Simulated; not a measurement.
# MgH₂: zone-centre modes as displacements

MgH₂, trigonal, space group P3̄m1 (No. 164). Drawn are two of the zone-centre modes. The arrows give direction and relative size of each atom's displacement. Modes computed with LDA by linear response (a plane-wave cutoff of 420 eV and 9 × 9 × 8 k-points), at the computed lattice constants.

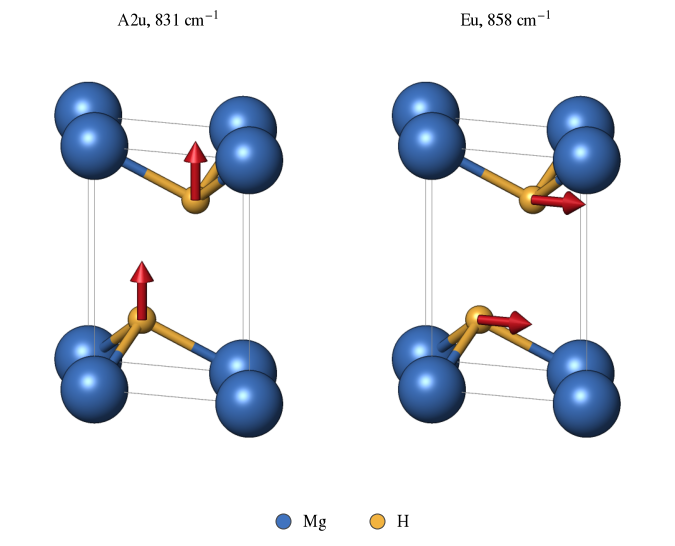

- The A2u mode at 831 cm⁻¹: H has 92 % of the kinetic energy. It absorbs infrared light.
- The Eu mode at 858 cm⁻¹ is twofold, so the motion can also point elsewhere; in it H has 92 % of the kinetic energy.
- The electric field that a polar vibration sets up near the zone centre splits off a longitudinal mode at a higher frequency, which isn't drawn here.

Away from the zone centre this structure has imaginary frequencies with LDA, so it isn't stable at this level.

This is a hypothetical crystal: its structure was drawn up for calculations, not measured.

The run (DFPT phonons, LDA, MgH2, 3 atoms, k-mesh 9×9×8, cutoff 420 eV) took 9 s on 8 threads of Intel Xeon at 2.70GHz, shared host.
